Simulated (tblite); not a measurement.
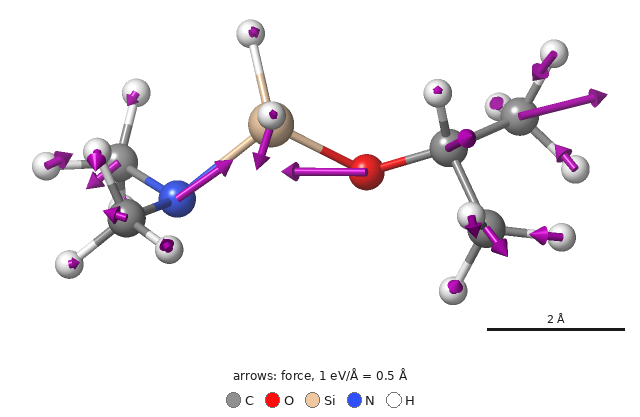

Starting geometry of C₅H₁₅NOSi with the computed forces as purple arrows. The picture is a ball-and-stick view, seen from a free direction.

Level of theory: GFN2-xTB geometry optimisation, gas phase in tblite. 

Question: What follows when this structure is relaxed?

Answer: It isn't relaxed: the largest force vector, on a C atom, is 2.92 eV/Å. The final displacements have little in common with the starting forces (cosine between the two patterns 0.16). The atom that moves furthest after the best rigid fit is an H atom (1.92 Å). By element the largest moves are H 1.92 Å, O 0.65 Å, Si 0.60 Å, C 0.55 Å, N 0.36 Å. Some distances before and after: N–Si 1.797 → 1.711 Å, C–O 1.347 → 1.400 Å, C–C 1.474 → 1.525 Å, C–H 1.132 → 1.087 Å. Bond angles that change, for instance: Si–N–C 109.4° → 123.0°, N–Si–H 105.5° → 116.3°, C–C–O 118.9° → 111.6°. Groups turn about C–O by about 70°, C–C by about 55°, C–C by about 45°. The energy falls by 126.7 kJ/mol in 240 geometry steps.

Cost: the GFN2-xTB geometry optimisation behind this (23 atoms in its input) took 3.5 s of wall time on one thread of Arm Neoverse N1, with a peak memory of 0.18 GiB. The host was shared, so the time is rough.
